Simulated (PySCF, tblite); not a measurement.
# C6H18B2Si: geometry, infrared bands and NMR shifts

What infrared bands and NMR shifts should C6H18B2Si (`BCB(C(C)C)[SiH](C)C`) show?

Computed with tblite 0.8.0 and PySCF 2.14.0, with density-fitted response routines of our own, on a single molecule in the gas phase. Atoms are numbered from 0 throughout.

## (1) The starting structure

27 atoms, charge 0, multiplicity 1; geometry from: force field or distance geometry start.

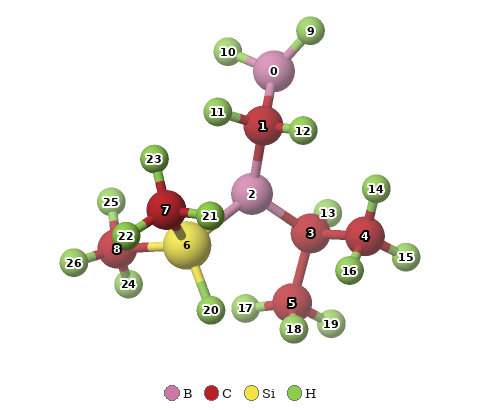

The starting geometry (boron pink, carbon red, silicon yellow, hydrogen green), atoms numbered.

## (2) Geometry optimisation with GFN2-xTB

Job settings and geometry (Å):

```
{"job": {"kind": "relax", "xc": "GFN2-xTB", "basis": "xTB"}, "charge": 0, "multiplicity": 1}
B     -0.940100     2.835000     0.921400
C     -0.388100     1.853200    -0.195500
B     -0.244400     0.348100     0.365700
C     -1.529100    -0.584800     0.523900
C     -2.382100    -0.549200    -0.722800
C     -1.122200    -2.054700     0.665400
Si     1.356000    -0.570200    -0.256600
C      2.139400     0.394400    -1.647400
C      2.487400    -0.744600     1.219500
H     -1.645400     3.703100     0.488800
H     -0.166200     3.200600     1.739300
H      0.645300     2.230800    -0.410700
H     -1.021300     1.815700    -1.073100
H     -2.143100    -0.304200     1.407300
H     -2.570200     0.487200    -1.068100
H     -3.325700    -1.077400    -0.471200
H     -1.829200    -1.147800    -1.490800
H     -0.297700    -2.201500     1.387700
H     -0.885900    -2.471500    -0.338100
H     -2.043200    -2.583400     0.994600
H      1.020000    -1.897400    -0.804600
H      1.415600     0.327700    -2.505200
H      3.102900    -0.066500    -1.928500
H      2.295400     1.449700    -1.371700
H      2.107400    -1.593000     1.833100
H      2.418600     0.163300     1.875900
H      3.525900    -0.936100     0.873700
```

Command:

```sh
> OMP_NUM_THREADS=1 python probes_run.py task.json out
```

The driver reads the jobs from task.json and runs them one after another.

What it wrote:

```text
step      E/eV     max force
  0    -710.69368    2.416
  1    -711.05076    1.814
  2    -711.32960    0.921
  3    -711.44217    0.588
  4    -711.53938    0.399
  5    -711.57937    0.506
  6    -711.64070    0.570
  7    -711.68026    0.583
  8    -711.71450    0.496
  9    -711.74459    0.359
 10    -711.77539    0.349
 11    -711.79966    0.316
 12    -711.81663    0.313
 13    -711.83104    0.303
 14    -711.84775    0.292
 15    -711.86593    0.301
 16    -711.88313    0.307
 17    -711.89669    0.269
 18    -711.90804    0.201
 19    -711.91887    0.229
 20    -711.92860    0.246
 21    -711.93670    0.204
 22    -711.94375    0.156
 23    -711.95084    0.182
 24    -711.95892    0.293
 25    -711.96782    0.278
 26    -711.97573    0.179
 27    -711.98214    0.161
 28    -711.98859    0.224
 29    -711.99605    0.296
 30    -712.00388    0.243
 31    -712.01081    0.197
 32    -712.01615    0.163
 33    -712.02064    0.151
 34    -712.02488    0.165
 35    -712.02880    0.172
 36    -712.03266    0.143
 37    -712.03640    0.147
 38    -712.03941    0.124
 39    -712.04147    0.081
 40    -712.04303    0.081
 41    -712.04456    0.101
 42    -712.04623    0.110
 43    -712.04792    0.097
 44    -712.04958    0.111
 45    -712.05143    0.147
 46    -712.05355    0.156
 47    -712.05551    0.125
 48    -712.05690    0.098
 49    -712.05789    0.099
 50    -712.05893    0.103
 51    -712.06032    0.101
 52    -712.06203    0.102
 53    -712.06382    0.104
 54    -712.06551    0.109
 55    -712.06716    0.100
 56    -712.06893    0.097
 57    -712.07084    0.118
 58    -712.07286    0.154
 59    -712.07480    0.175
 60    -712.07701    0.147
 61    -712.07929    0.119
 62    -712.08183    0.114
 63    -712.08317    0.118
 64    -712.08492    0.104
 65    -712.08623    0.076
 66    -712.08782    0.098
 67    -712.08942    0.109
 68    -712.09114    0.096
 69    -712.09229    0.078
 70    -712.09322    0.065
 71    -712.09383    0.054
 72    -712.09438    0.053
 73    -712.09481    0.058
 74    -712.09521    0.061
 75    -712.09553    0.046
 76    -712.09578    0.027
 77    -712.09593    0.026
 78    -712.09603    0.023
 79    -712.09615    0.028
 80    -712.09631    0.031
 81    -712.09654    0.040
 82    -712.09681    0.039
 83    -712.09709    0.037
 84    -712.09735    0.026
 85    -712.09757    0.033
 86    -712.09779    0.037
 87    -712.09799    0.034
 88    -712.09819    0.031
 89    -712.09842    0.031
 90    -712.09871    0.032
 91    -712.09907    0.039
 92    -712.09953    0.056
 93    -712.10010    0.058
 94    -712.10077    0.057
 95    -712.10146    0.051
 96    -712.10213    0.052
 97    -712.10275    0.061
 98    -712.10329    0.083
 99    -712.10362    0.062
100    -712.10422    0.065
101    -712.10468    0.055
102    -712.10498    0.046
103    -712.10537    0.044
104    -712.10592    0.077
105    -712.10670    0.087
106    -712.10755    0.091
107    -712.10785    0.095
108    -712.10866    0.083
109    -712.10927    0.057
110    -712.11008    0.064
111    -712.11146    0.087
112    -712.11242    0.085
113    -712.11394    0.109
114    -712.11510    0.110
115    -712.11589    0.108
116    -712.11707    0.063
117    -712.11860    0.079
118    -712.11997    0.078
119    -712.12109    0.071
120    -712.12252    0.093
121    -712.12442    0.107
122    -712.12690    0.067
123    -712.12820    0.115
124    -712.12993    0.098
125    -712.13136    0.083
126    -712.13285    0.062
127    -712.13398    0.070
128    -712.13525    0.072
129    -712.13633    0.073
130    -712.13719    0.089
131    -712.13807    0.061
132    -712.13902    0.073
133    -712.14051    0.070
134    -712.14160    0.073
135    -712.14309    0.095
136    -712.14464    0.106
137    -712.14686    0.107
138    -712.14955    0.122
139    -712.15042    0.213
140    -712.15426    0.094
141    -712.15609    0.069
142    -712.15852    0.091
143    -712.16020    0.118
144    -712.16319    0.159
145    -712.16553    0.155
146    -712.16700    0.067
147    -712.16783    0.088
148    -712.16876    0.081
149    -712.16988    0.119
150    -712.17079    0.078
151    -712.17154    0.039
152    -712.17197    0.034
153    -712.17243    0.052
154    -712.17284    0.038
155    -712.17325    0.053
156    -712.17360    0.044
157    -712.17391    0.048
158    -712.17423    0.047
159    -712.17463    0.054
160    -712.17509    0.050
161    -712.17555    0.060
162    -712.17598    0.060
163    -712.17639    0.048
164    -712.17681    0.059
165    -712.17727    0.059
166    -712.17776    0.060
167    -712.17824    0.060
168    -712.17868    0.041
169    -712.17907    0.042
170    -712.17940    0.042
171    -712.17969    0.047
172    -712.17994    0.039
173    -712.18014    0.027
174    -712.18029    0.022
175    -712.18041    0.022
176    -712.18052    0.022
177    -712.18063    0.022
178    -712.18077    0.022
179    -712.18091    0.023
180    -712.18107    0.024
181    -712.18125    0.027
182    -712.18146    0.031
183    -712.18169    0.036
184    -712.18193    0.032
185    -712.18218    0.031
186    -712.18245    0.035
187    -712.18275    0.040
188    -712.18308    0.037
189    -712.18340    0.035
190    -712.18369    0.033
191    -712.18394    0.027
192    -712.18416    0.030
193    -712.18438    0.037
194    -712.18465    0.030
195    -712.18506    0.034
196    -712.18533    0.049
197    -712.18563    0.047
198    -712.18589    0.037
199    -712.18610    0.033
200    -712.18628    0.031
201    -712.18646    0.032
202    -712.18667    0.029
203    -712.18694    0.032
204    -712.18723    0.030
205    -712.18751    0.033
206    -712.18776    0.033
207    -712.18803    0.032
208    -712.18831    0.032
209    -712.18865    0.038
210    -712.18898    0.037
211    -712.18928    0.034
212    -712.18961    0.049
213    -712.19002    0.055
214    -712.19040    0.040
215    -712.19065    0.023
216    -712.19079    0.026
217    -712.19090    0.027
218    -712.19099    0.032
219    -712.19109    0.022
220    -712.19121    0.017
221    -712.19128    0.018
222    -712.19138    0.023
223    -712.19146    0.020
224    -712.19156    0.018
225    -712.19165    0.021
226    -712.19177    0.022
227    -712.19190    0.028
228    -712.19205    0.026
229    -712.19224    0.027
230    -712.19248    0.028
231    -712.19277    0.031
232    -712.19308    0.036
233    -712.19341    0.039
234    -712.19377    0.047
235    -712.19411    0.041
236    -712.19435    0.021
237    -712.19449    0.032
238    -712.19456    0.021
239    -712.19464    0.019
240    -712.19473    0.018
241    -712.19480    0.018
242    -712.19484    0.014
243    -712.19487    0.013
244    -712.19491    0.013
245    -712.19494    0.013
246    -712.19498    0.014
247    -712.19502    0.018
248    -712.19507    0.018
249    -712.19513    0.017
250    -712.19520    0.017
251    -712.19529    0.017
252    -712.19539    0.021
253    -712.19551    0.020
254    -712.19566    0.024
255    -712.19581    0.025
256    -712.19595    0.020
257    -712.19605    0.025
258    -712.19614    0.021
259    -712.19622    0.021
260    -712.19629    0.015
261    -712.19633    0.012
262    -712.19636    0.009
```

Step by step: (not every step is listed)

```tsv
step	energy from step 0 (eV)	largest force (eV/Å)
0	0.0000	2.4155
1	-0.3571	1.8144
2	-0.6359	0.9215
3	-0.7485	0.5881
4	-0.8457	0.3989
5	-0.8857	0.5060
6	-0.9470	0.5703
7	-0.9866	0.5829
8	-1.0208	0.4964
32	-1.3225	0.1632
56	-1.3753	0.0971
80	-1.4026	0.0310
104	-1.4122	0.0772
128	-1.4416	0.0722
152	-1.4783	0.0340
176	-1.4868	0.0222
200	-1.4926	0.0306
224	-1.4979	0.0178
248	-1.5014	0.0179
257	-1.5024	0.0245
258	-1.5025	0.0214
259	-1.5025	0.0215
260	-1.5026	0.0150
261	-1.5027	0.0121
262	-1.5027	0.0086
```

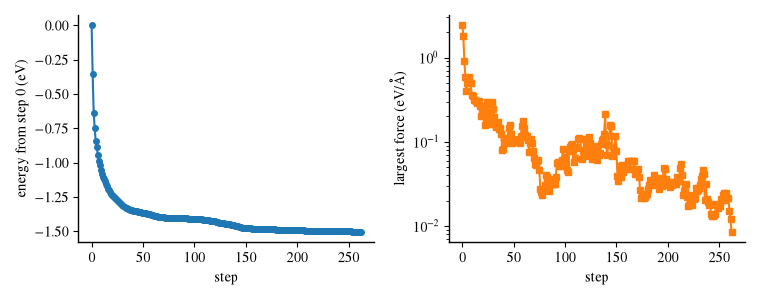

Energy and force, step by step.

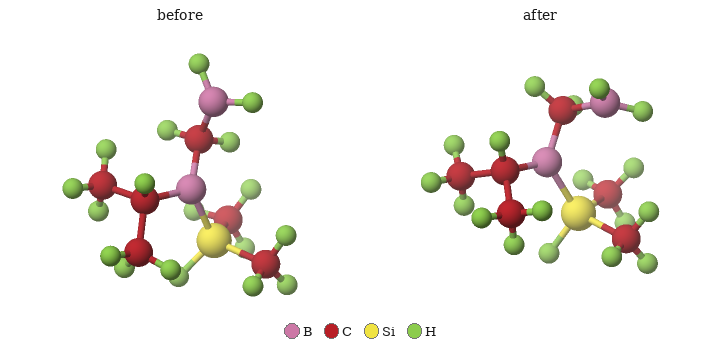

Before and after, at one scale.

Close pairs (by a distance rule), those that changed most:

```tsv
bond	before (Å)	after (Å)	change (Å)
Si6–C8	1.868	1.916	+0.048
Si6–C7	1.865	1.913	+0.048
C7–H21	1.124	1.086	-0.038
C8–H25	1.122	1.087	-0.036
C1–B2	1.613	1.581	-0.032
C4–H16	1.120	1.088	-0.032
C1–H11	1.121	1.090	-0.031
C3–C4	1.511	1.540	+0.029
```

The next job starts from the end point, and lists it.

## (3) Harmonic vibrations with GFN2-xTB

Job settings and geometry (Å):

```
{"job": {"kind": "ir", "xc": "GFN2-xTB", "basis": "xTB"}, "charge": 0, "multiplicity": 1}
B     -0.112059     2.481660     1.168905
C     -0.616647     1.946324    -0.213527
B     -0.457061     0.374867    -0.151884
C     -1.744565    -0.480515     0.228673
C     -2.373701    -0.994334    -1.079831
C     -1.446686    -1.675268     1.141307
Si     1.281447    -0.468424    -0.539798
C      2.404438     0.612355    -1.649191
C      2.254917    -0.769836     1.083061
H     -0.859212     2.616020     2.059705
H      1.020405     2.729745     1.330287
H     -0.001850     2.353015    -1.016542
H     -1.658527     2.221133    -0.380720
H     -2.504386     0.131950     0.730022
H     -2.664791    -0.166033    -1.722241
H     -3.259205    -1.590339    -0.866142
H     -1.663897    -1.615698    -1.621900
H     -1.003326    -1.340222     2.076601
H     -0.752358    -2.359855     0.659830
H     -2.360995    -2.219916     1.373395
H      1.232005    -1.789262    -1.223165
H      1.938132     0.817245    -2.608776
H      3.357210     0.131362    -1.847619
H      2.613263     1.567730    -1.175927
H      1.781269    -1.533594     1.692074
H      2.303215     0.137440     1.679121
H      3.273070    -1.091124     0.886446
```

What it wrote:

```text
mode    cm-1     km/mol
  1      29.5      0.19
  2      40.7      0.13
  3      55.2      0.05
  4      79.8      0.10
  5     108.9      0.17
  6     117.2      0.01
  7     140.5      0.08
  8     154.6      1.30
  9     163.5      1.06
 10     173.8      1.39
 11     188.3      1.41
 12     205.6      2.04
 13     221.3      0.47
 14     243.3      1.01
 15     266.7      2.21
 16     358.8      1.52
 17     449.1      5.68
 18     492.1     15.54
 19     508.1      5.72
 20     622.4     46.80
 21     656.0     83.01
 22     685.8     36.49
 23     729.8      6.28
 24     734.0     24.86
 25     793.2      6.88
 26     808.8     47.18
 27     816.9    151.29
 28     825.1     87.11
 29     837.9    137.08
 30     856.1    117.68
 31     937.0     13.70
 32     944.2      2.28
 33     966.1     16.42
 34     981.2     27.53
 35     993.5     15.96
 36    1030.3    323.31
 37    1069.9      1.44
 38    1076.5     75.41
 39    1105.9      0.56
 40    1143.0      2.06
 41    1180.7      5.60
 42    1203.7     99.41
 43    1285.6      5.63
 44    1327.4      2.02
 45    1364.1      3.22
 46    1370.8      4.39
 47    1401.5      1.67
 48    1417.2      0.71
 49    1475.6      1.74
 50    1491.6      0.08
 51    1495.7      0.22
 52    1498.9      0.18
 53    1501.0      0.97
 54    1501.7      0.40
 55    1502.8      0.36
 56    1509.4      5.82
 57    1513.3      2.79
 58    2058.1    411.07
 59    2628.7    103.93
 60    2657.6    141.46
 61    2909.4     55.55
 62    2978.7     25.55
 63    2982.6     38.57
 64    3009.0     21.94
 65    3014.9     84.58
 66    3025.1     26.77
 67    3029.4     26.02
 68    3029.7     11.75
 69    3032.6     24.31
 70    3033.7     58.87
 71    3034.2     33.91
 72    3037.1     58.56
 73    3040.4      7.77
 74    3043.6     22.04
 75    3044.7     47.40
```

The strongest bands and the atoms that carry them (share of the mass-weighted mode):

```tsv
cm⁻¹	km/mol	atoms
817	151.3	H24 17 %, H20 13 %, H25 12 %, H21 12 %
838	137.1	H22 13 %
856	117.7	B2 11 %, H11 11 %
1030	323.3	C1 38 %, B2 33 %, H11 13 %
1204	99.4	H10 39 %, H9 39 %, B0 20 %
2058	411.1	H20 97 %
2629	103.9	H10 53 %, H9 43 %
2658	141.5	H9 49 %, H10 40 %, B0 11 %
```

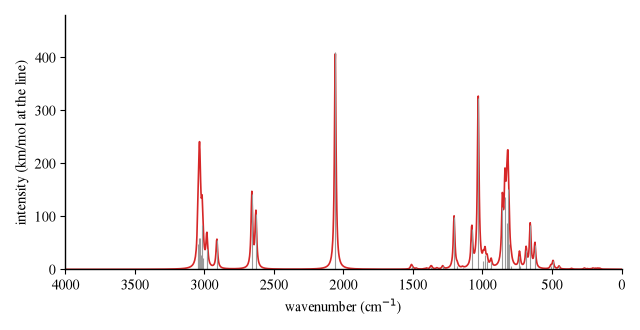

The infrared spectrum from these modes, unscaled. Lines are broadened to a width of 14 cm⁻¹ (Lorentzian).

## (4) NMR shieldings: PBE0/pcSseg-1

Same as in step 3 but for these lines:

```diff
@@ -1,2 +1,2 @@
-{"job": {"kind": "ir", "xc": "GFN2-xTB", "basis": "xTB"}, "charge": 0, "multiplicity": 1}
+{"job": {"kind": "nmr", "xc": "PBE0", "basis": "pcSseg-1"}, "charge": 0, "multiplicity": 1}
 B     -0.112059     2.481660     1.168905
```

Level: GIAO PBE0/pcSseg-1 NMR shielding, non-relativistic, gas phase.

What it wrote:

```text
coarse grid: 21472 points
cycle   1  E = -577.9627330338  dE =  4.038e-01  |g| = 6.040e-01  |ddm| = 4.394e+00
cycle   2  E = -577.9401534186  dE =  2.258e-02  |g| = 6.755e-01  |ddm| = 1.101e+00
cycle   3  E = -578.0606245397  dE = -1.205e-01  |g| = 3.173e-02  |ddm| = 5.974e-01
cycle   4  E = -578.0608623105  dE = -2.378e-04  |g| = 1.430e-02  |ddm| = 5.404e-02
cycle   5  E = -578.0609126691  dE = -5.036e-05  |g| = 4.365e-03  |ddm| = 1.724e-02
cycle   6  E = -578.0609171916  dE = -4.523e-06  |g| = 9.408e-04  |ddm| = 5.028e-03
final grid: 198288 points
cycle   7  E = -578.1101722682  dE = -7.223e-05  |g| = 1.049e-02  |ddm| = 4.455e-02
cycle   8  E = -578.1101636342  dE =  8.634e-06  |g| = 1.203e-02  |ddm| = 1.907e-02
cycle   9  E = -578.1102011264  dE = -3.749e-05  |g| = 4.348e-04  |ddm| = 1.020e-02
cycle  10  E = -578.1102011681  dE = -4.176e-08  |g| = 1.628e-04  |ddm| = 5.816e-04
cycle  11  E = -578.1102011747  dE = -6.556e-09  |g| = 4.641e-05  |ddm| = 1.810e-04
cycle  12  E = -578.1102011752  dE = -5.141e-10  |g| = 1.234e-05  |ddm| = 6.155e-05
converged SCF energy = -578.1102011752

GIAO shielding tensors (ppm)
atom      isotropic    diamagn.    paramagn.     s11        s22        s33       span
  0 B       12.236     194.066    -181.829    -64.774    -31.656    133.139    197.913
  1 C      115.564     258.495    -142.931     19.592    135.034    192.066    172.474
  2 B       -9.002     198.293    -207.295    -88.449    -57.102    118.545    206.993
  3 C      146.801     251.836    -105.035    132.964    147.356    160.082     27.118
  4 C      169.517     249.353     -79.835    156.128    164.762    187.662     31.535
  5 C      166.490     250.553     -84.063    151.237    165.533    182.698     31.461
  6 Si     403.668     882.791    -479.122    369.969    401.871    439.165     69.196
  7 C      191.277     254.049     -62.772    188.287    190.874    194.670      6.383
  8 C      194.119     254.883     -60.764    184.157    192.186    206.014     21.857
  9 H       23.824      31.191      -7.368     15.912     26.663     28.895     12.983
 10 H       23.462      31.428      -7.966     14.537     26.313     29.536     14.999
 11 H       27.466      34.524      -7.059     24.406     27.737     30.254      5.848
 12 H       27.579      33.679      -6.099     25.964     26.250     30.524      4.560
 13 H       29.506      35.385      -5.879     25.618     28.442     34.459      8.840
 14 H       30.851      31.528      -0.676     26.223     28.782     37.550     11.326
 15 H       30.446      30.135       0.310     26.855     27.665     36.817      9.963
 16 H       30.837      32.068      -1.232     26.380     30.246     35.884      9.504
 17 H       30.838      33.408      -2.570     27.084     28.770     36.659      9.575
 18 H       30.679      32.959      -2.279     26.954     29.864     35.220      8.266
 19 H       30.654      31.047      -0.393     26.304     28.364     37.293     10.989
 20 H       27.257      31.396      -4.139     23.854     26.695     31.223      7.368
 21 H       31.560      31.897      -0.337     27.150     28.833     38.697     11.548
 22 H       31.443      29.749       1.694     26.814     28.724     38.792     11.978
 23 H       31.185      32.518      -1.334     27.300     28.545     37.710     10.410
 24 H       32.022      32.685      -0.663     26.358     30.377     39.329     12.971
 25 H       31.858      33.134      -1.276     27.277     29.993     38.304     11.027
 26 H       31.579      30.106       1.472     26.841     28.736     39.158     12.317
```

Wall time 1.9 min (1 thread of Arm Neoverse N1, shared host); peak memory 1.2 GiB.

Shifts follow as δ = σ(reference) − σ, with reference shieldings (ppm) from runs at the same level and on the same kind of geometry: 1H TMS 31.72, 13C TMS 186.9, 29Si TMS 349.2, 11B BF3·OEt2 100.1. The references are single molecules in the gas phase. Atoms listed in one row are averaged.

```tsv
atoms	environment	σ (ppm)	δ (ppm)	δ scaled to CDCl3
C1	sp3 CH2 bonded to 2 B	115.6	71.4	67.7
C3	sp3 CH bonded to B	146.8	40.1	37.2
C4, C5	methyl carbon	168.0	18.9	16.6
C7, C8	methyl carbon bonded to Si	192.7	-5.8	-7.5
H9, H10	hydrogen on a boron bonded to C	23.64	8.07	–
H20	hydrogen on a silicon bonded to 2 C, B	27.26	4.46	–
H11, H12	hydrogen on an sp3 CH2 bonded to 2 B	27.52	4.19	4.06
H13	hydrogen on an sp3 CH bonded to B	29.51	2.21	2.19
H14, H15, H16, H17, H18, H19	hydrogen on a methyl carbon	30.72	1.00	1.05
H21, H22, H23, H24, H25, H26	hydrogen on a methyl carbon bonded to Si	31.61	0.11	0.21
B2	boron bonded to 2 C, Si	-9.0	109.1	–
B0	boron bonded to C, 2 H	12.2	87.8	–
Si6	silicon bonded to 2 C, B, H	403.7	-54.5	–
```

The scaled column applies a straight-line fit of computed shieldings to shifts measured in CDCl3 (root-mean-square error 0.16 ppm for H, 1.9 ppm for C).

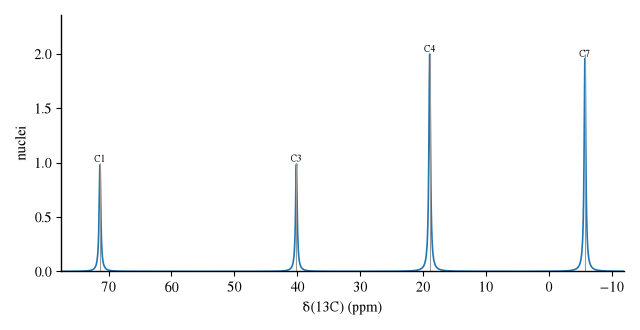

13C lines at the computed shifts, without couplings. Lines are broadened to a width of 0.31 ppm (Lorentzian).

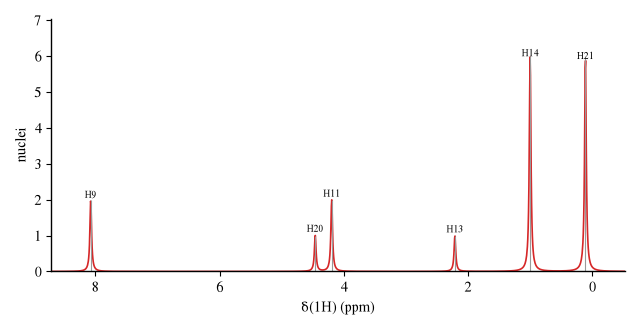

1H lines at the computed shifts, without couplings. Lines are broadened to a width of 0.03 ppm (Lorentzian).

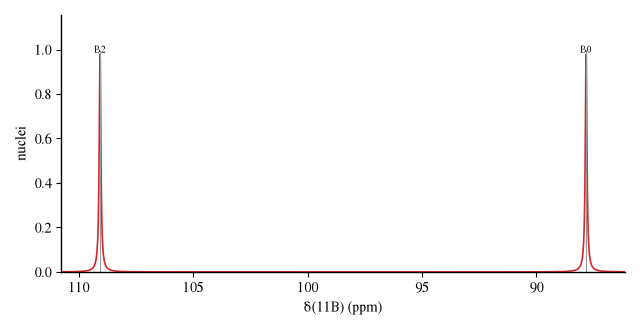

11B lines at the computed shifts, without couplings. Lines are broadened to a width of 0.08 ppm (Lorentzian).

The run also stored atomic charges by several schemes (e):

```tsv
atoms	Mulliken	IAO	Hirshfeld	ESP fit
B0	0.12	0.07	0.16	0.34
C1	-0.58	-0.52	-0.21	-0.32
B2	0.17	0.07	0.13	-0.03
C3	-0.53	-0.22	-0.09	0.42
C4, C5	-0.24	-0.40	-0.11	-0.53
Si6	0.64	0.74	0.30	0.79
C7, C8	-0.62	-0.70	-0.21	-0.68
```

Mulliken charges:

B0 0.12; C1 -0.58; B2 0.17; C3 -0.53; C4 -0.24; C5 -0.23; Si6 0.64; C7 -0.62; C8 -0.62; H9 0.01; H10 0.01; H11 0.16; H12 0.14; H13 0.12; H14 0.12; H15 0.12; H16 0.12; H17 0.11; H18 0.12; H19 0.11; H20 -0.06; H21 0.13; H22 0.14; H23 0.14; H24 0.14; H25 0.14; H26 0.14

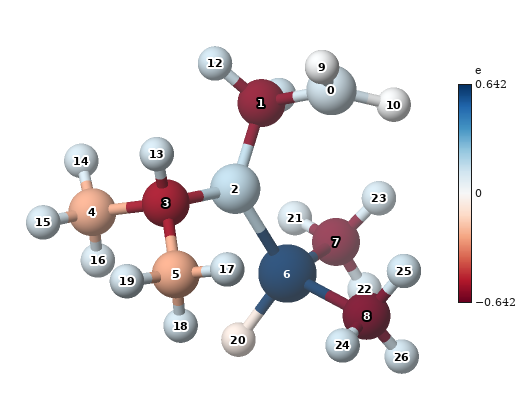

Mulliken charges, as colours on the atoms.

Mayer bond orders: B0–C1 1.02, C1–B2 1.02, B2–C3 0.93, C3–C4 1.03, C3–C5 1.04, B2–Si6 0.91, Si6–C7 0.97, Si6–C8 0.95.

## (5) Summary of results

| quantity | value |
| --- | --- |
| strongest single infrared mode (GFN2-xTB) | 2058 cm⁻¹, 411 km/mol |
| zero-point energy (GFN2-xTB) | 141.9 kcal/mol |
| 13C shifts against TMS (PBE0/pcSseg-1, means over atoms taken as alike) | 71.4, 40.1, 18.9, -5.8 ppm |
| 1H shifts against TMS (PBE0/pcSseg-1, means over atoms taken as alike) | 8.07, 4.46, 4.19, 2.21, 1.00, 0.11 ppm |
| 11B shifts against BF3·OEt2 (PBE0/pcSseg-1) | 109.1, 87.8 ppm |
| 29Si shifts against TMS (PBE0/pcSseg-1) | -54.5 ppm |

What this shows: The optimisation took 262 steps and gained 1.503 eV; among the close pairs (by a distance rule), Si6–C8 changed most, from 1.868 to 1.916 Å. All 75 modes are real, so the xTB geometry is a minimum. The strongest single mode, at 2058 cm⁻¹, moves mainly H20. GFN2-xTB is a fitted tight-binding method: band positions and strengths are rough. Its intensities can rank the bands wrongly.
